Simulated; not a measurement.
## Run report: As, single-point calculation

As (2 atoms in the cell), computed with DFT, LDA, plane waves, PAW, no spin polarisation.

The structure was built on a prototype by a generator; it need not be a known phase. Figures and captions count atoms from 1; the log counts them from 0 in places.

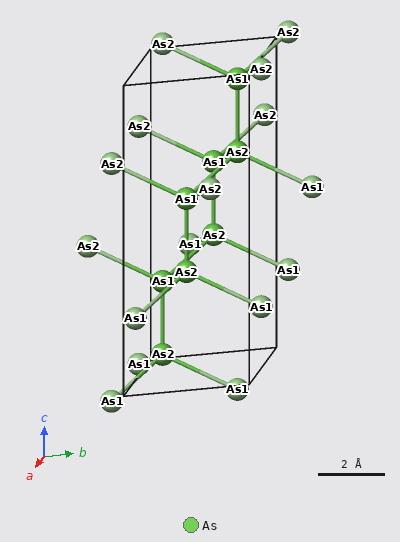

The structure (ball-and-stick view of the cell 3 times as large as that of the calculation, set on its symmetry axes, seen at an oblique angle; neighbours outside the cell are drawn fainter; atoms are numbered from 1 in the order of the input).

### The input
```yaml
crystal:
  lattice:
    - [0.0, 2.8744485395, 2.8744485395]
    - [2.8744485395, 0.0, 2.8744485395]
    - [2.8744485395, 2.8744485395, 0.0]
  atoms:
    - { symbol: As, position: [-0.1475, -0.1175, -0.1175] }
    - { symbol: As, position: [0.1475, 0.1175, 0.1175] }
kpoints:
  mp_grid: { grid: [9, 9, 9] }
scf:
  occupations: { method: gaussian, width: 0.01 }
hamiltonian:
  xc: lda
  pseudopotentials: { kind: paw }
output:
  forces: true
  stress: true
  eigenvalues: true
  efg: { contact_densities: true }
  populations: true
  write_density: true
  write_potential: true
  elf: true
  volumetric_format: npy
basis:
  ecutwfc: "22.0 Ry"
```

Run on 1 thread of Arm Neoverse V1, 24 GiB of memory available, shared host.

Launch command:
```bash
dft run input.yaml --threads 1 --pin off --max-ram 2048MiB --backend cpu --events-out ev --progress --plain --runs-dir out
```

### What the program printed
```
Warning: basis.ecutwfc = 299.325248705868 eV is below the records' recommended 420 eV, and the density's cutoff is lower with it unless basis.ecutrho_ratio is high enough to keep the records' density cutoff: compare with a run at a higher cutoff
Engine: dft, aarch64-unknown-linux-gnu
Pseudopotentials: kind: paw
Pseudopotential: As, paw, valence charge 15, recommended cutoff 420 eV (normal), As.paw
Functional definition: SPW92
  exchange = slater_x
  correlation = pw_c
Crystal: 2 atoms, lattice volume = 47.500 Å³
Basis set: ecut = 299.325248705868 eV, 537 PW (Γ)
Bands: 19, of which v1, the nominal top of the filled ones, is band 15 counted from 1 (14 counted from 0)
Symmetry: 12 space group operations
Space group: R-3m (ITA 166), of the structure as read, at distance tolerance 3.6e-5 Å
k-points: 85 of 729
Non-local potential: As, projectors of the file, l = 0: 2, l = 1: 2, l = 2: 3, l = 3: 1
PAW form: soft (Blöchl's): semilocal exchange-correlation on the pseudo side does not see the compensation charge
PAW frozen core: As, regenerated for the run's functional, and the local potential with it (the file was generated under x = pbe(κ = 0.804, μ = 0.2195149727645171), c = pbe(β = 0.06672455060314922))
PAW one-centre angular grid: As, 590 points (default); XC on 64 Gauss nodes
Initial density: superposition of atomic densities (neutral atoms: chi_scale 0, normalization atom), corrected by the library's trained network
Initial wavefunctions: pseudopotential atomic-orbital guess
Functional: x = slater, c = lda
SCF iter   1: F=—  HF=-9546.215847 eV  |F-HF|=—  |Δ(HF+E_count)|=         —  Δρ=4.47e-3  dr2=5.60e-3  ethr=1.77e-3  ⟨swp⟩=6.1  Hψ=7231  notcnv=0
preconditioner: auto → none  [insulator: Δε(μ)=0.035 eV  Ē_g=10.280 eV  σ=0.010 eV  W_gap=0.99  n_scr=14 (ndim 8)  ℏωp=17.0 eV  f_vac=0.042  D(μ)=0.12/eV (n_scr^D=0)  ε∞_Penn≈3.7]
SCF iter   2: F=—  HF=-9546.208290 eV  |F-HF|=—  |Δ(HF+E_count)|=   7.56e-3  Δρ=2.10e-3  dr2=1.34e-3  ethr=1.87e-5  ⟨swp⟩=2.0  Hψ=3905  notcnv=0  defer=5
SCF iter   3: F=—  HF=-9546.207468 eV  |F-HF|=—  |Δ(HF+E_count)|=   8.22e-4  Δρ=3.66e-4  dr2=4.41e-5  ethr=4.48e-6  ⟨swp⟩=3.0  Hψ=3220  notcnv=0  defer=5
SCF iter   4: F=—  HF=-9546.207456 eV  |F-HF|=—  |Δ(HF+E_count)|=   1.22e-5  Δρ=6.94e-5  dr2=1.37e-6  ethr=1.47e-7  ⟨swp⟩=2.3  Hψ=2900  notcnv=0  defer=5
iter 5 did not close the SCF: its close was put off for the readings that it lacked (scf_convergence_deferred on its scf_iter line)
SCF iter   5: F=-9546.207456 eV  HF=-9546.207456 eV  |F-HF|=3.33e-8  |Δ(HF+E_count)|=   1.84e-7  Δρ=1.02e-5  dr2=5.12e-8  ethr=4.56e-9  ⟨swp⟩=2.0  Hψ=2844  notcnv=0  defer=5
SCF iter   6: F=-9546.207456 eV  HF=-9546.207456 eV  |F-HF|=6.51e-10  |Δ(HF+E_count)|=   1.51e-8  Δρ=3.64e-6  dr2=2.82e-9  ethr=1.71e-10  ⟨swp⟩=5.2  Hψ=8966  notcnv=0
SCF 1 converged in 6 iterations: F = -9546.207456 eV  dr2 = 2.82e-9
  greatest PAW one-centre occupation: 0.999 electrons in one spin orbital (limit 2), on the As atom at site 1 (counted from 0), in its partial waves of l = 2
SCF converged after 6 iterations
Free energy (F): -9546.207456 eV
Harris-Foulkes:  -9546.207456 eV  (|F-HF|=6.51e-10)
Internal energy: -9546.207426 eV  (E = F + TS)
E sigma→0 (E₀):  -9546.207441 eV
Entropy (-TS):   -0.000030 eV (-0.015 meV/atom)
Fermi energy:    9.121905 eV
--- Per-component energies (eV) ---
  E_band       = -522.961546
  E_kinetic    = 208.479242
  E_local      = -3769.265362  (includes V_loc(G=0)·N_el)
  E_nonlocal   = -1327.954303
  E_hartree    = 2037.770601
  E_xc         = -159.121945
  E_vxc        = -160.477105  (∫ρ·V_xc dr)
  E_paw        = -3508.203723  (= ΣΔE_a)
  E_vpaw       = 450.714221  (= ΣTr[D̂ρ^β])
  E_aug_tail   = 0.000332  (compensation charges beyond the density's cutoff)
  E_ewald      = -3032.062728
  E_core_change = 4.150460  (= ΣΔE_core)
  E_smearing   = -0.000030  (= −TS)
  E_closure    = 0.000000  (closes the sum)
  Σ components = -9546.207456   (vs F -9546.207456, Δ=0.00e0)
--- Forces (eV/Å), atoms counted from 1 ---
  atom   1  As    -0.51694407     0.51694407     0.51694407
  atom   2  As     0.51694407    -0.51694407    -0.51694407
  max |Σ_I F_I| component: 1.11e-16 eV/Å
--- Stress (GPa, compression-positive) ---
        7.963214      -3.668589      -3.668589
       -3.668589       7.963214       3.668589
       -3.668589       3.668589       7.963214
  P = ⅓ Tr σ = 7.9632 GPa (79.632 kbar)
--- PAW observables at the nuclei: V_zz in 10²¹ V/m², potentials from the cell's mean, atoms counted from 1 ---
  atom   1  As V_zz =    -0.707569   η = 0.0000   by run symmetry: allowed
            electrostatic potential = -4513.683118 V   contact ρ = 234386.453594 e/Å³
  atom   2  As V_zz =    -0.707569   η = 0.0000   by run symmetry: allowed
            electrostatic potential = -4513.683118 V   contact ρ = 234386.453594 e/Å³
--- Band table (eV; the first three rows and the last of 85) ---
  k-point 0: bands = ["-27.4921", "-27.4326", "-27.4326", "-27.4261", "-27.4261", "-27.3393", "-27.3393", "-27.3356", "-27.3356", "-27.3240", "-6.0305", "3.9962", "5.7845", "7.0627", "7.0627", "9.2013", "9.2013", "10.2846", "13.8947"]
  k-point 1: bands = ["-27.4944", "-27.4350", "-27.4339", "-27.4234", "-27.4229", "-27.3440", "-27.3418", "-27.3396", "-27.3323", "-27.3220", "-5.9062", "3.2184", "5.7229", "6.8482", "7.0084", "9.4525", "9.6981", "10.5665", "14.5126"]
  k-point 2: bands = ["-27.4974", "-27.4376", "-27.4358", "-27.4221", "-27.4173", "-27.3508", "-27.3475", "-27.3435", "-27.3304", "-27.3193", "-5.5492", "1.7596", "5.4596", "6.4503", "6.6838", "9.8732", "10.8230", "11.3881", "15.5116"]
  k-point 84: bands = ["-27.5010", "-27.4613", "-27.4565", "-27.3972", "-27.3954", "-27.3657", "-27.3642", "-27.3291", "-27.3176", "-27.3099", "-3.8267", "-1.9500", "4.6589", "5.4711", "7.7393", "11.0036", "11.4228", "14.7634", "15.7251"]
--- Löwdin populations: 2 sites ---
  site symbol       q [e]
     0     As     14.9431
     1     As     14.9431
  spilling = 0.003794 (of n_electrons = 30.000000)
```

### File populations.tsv
```
# site	symbol	l	j	q
# orbitals = lowdin
# n_electrons = 30.000000
# spilling = 0.003794
0	As	0_4S	-	1.779797
0	As	1_4P	-	3.164803
0	As	2_3D	-	9.998482
1	As	0_4S	-	1.779797
1	As	1_4P	-	3.164803
1	As	2_3D	-	9.998482
```

### File rho_z.tsv
```
# z_ang	rho[e/angstrom^3]
# format = dft-planar-average/11
# lattice	0.000000000	2.874448539	2.874448539
# lattice	2.874448539	0.000000000	2.874448539
# lattice	2.874448539	2.874448539	0.000000000
# sites	2
# site	33	-0.675495407	-0.761728863	-0.761728863
# site	33	0.675495407	0.761728863	0.761728863
0.000000	1.059313e0
0.169379	1.151059e0
0.338757	1.315594e0
0.508136	1.337375e0
0.677514	1.122446e0
0.846893	7.787278e-1
1.016271	4.742742e-1
1.185650	2.840907e-1
1.355028	1.872675e-1
1.524407	1.394520e-1
1.693785	1.132070e-1
1.863164	9.876940e-2
2.032542	9.405767e-2
2.201921	9.876940e-2
2.371299	1.132070e-1
2.540678	1.394520e-1
2.710056	1.872675e-1
2.879435	2.840907e-1
3.048813	4.742742e-1
3.218192	7.787278e-1
3.387570	1.122446e0
3.556949	1.337375e0
3.726327	1.315594e0
3.895706	1.151059e0
```

### File v_z.tsv
```
# z_ang	v_es[eV]	v_tot[eV]
# format = dft-planar-average/11
# xc	lda
# density_cutoff_ev	1197.300994823472
# datasets	As=:simpson_from_first_knot:soft:shift=-2667139
# lattice	0.000000000	2.874448539	2.874448539
# lattice	2.874448539	0.000000000	2.874448539
# lattice	2.874448539	2.874448539	0.000000000
# sites	2
# site	33	-0.675495407	-0.761728863	-0.761728863
# site	33	0.675495407	0.761728863	0.761728863
0.000000	3.173957e0	-8.863206e0
0.169379	3.470854e0	-8.484333e0
0.338757	4.281506e0	-7.439764e0
0.508136	5.333792e0	-6.024398e0
0.677514	6.216950e0	-4.665869e0
0.846893	6.690387e0	-3.619681e0
1.016271	7.001039e0	-2.670552e0
1.185650	7.564674e0	-1.458121e0
1.355028	8.538156e0	1.194705e-1
1.524407	9.752059e0	1.856572e0
1.693785	1.077888e1	3.293862e0
1.863164	1.133886e1	4.116568e0
2.032542	1.149761e1	4.365508e0
2.201921	1.133886e1	4.116568e0
2.371299	1.077888e1	3.293862e0
2.540678	9.752059e0	1.856572e0
2.710056	8.538156e0	1.194705e-1
2.879435	7.564674e0	-1.458121e0
3.048813	7.001039e0	-2.670552e0
3.218192	6.690387e0	-3.619681e0
3.387570	6.216950e0	-4.665869e0
3.556949	5.333792e0	-6.024398e0
3.726327	4.281506e0	-7.439764e0
3.895706	3.470854e0	-8.484333e0
```

### Results in brief

- outcome: converged
- space group (tolerance 0.01 Å): R-3m (166)
- electrons treated: 30
- free energy: −9546.2075 eV
- Fermi energy: 9.122 eV
- pressure: 7.96 GPa
- largest force (length of the vector): 0.895 eV/Å
- wall time: 3.7 s
- peak memory: 0.34 GiB

### Remarks

Settings chosen away from the usual ones: scf.occupations.method = "gaussian", scf.occupations.width = 0.01, basis.ecutwfc = "22.0 Ry". These settings are looser than, or depart from, a standard set-up, so the numbers are not reference values for this system. The program warns: the cutoff is below the recommended one.
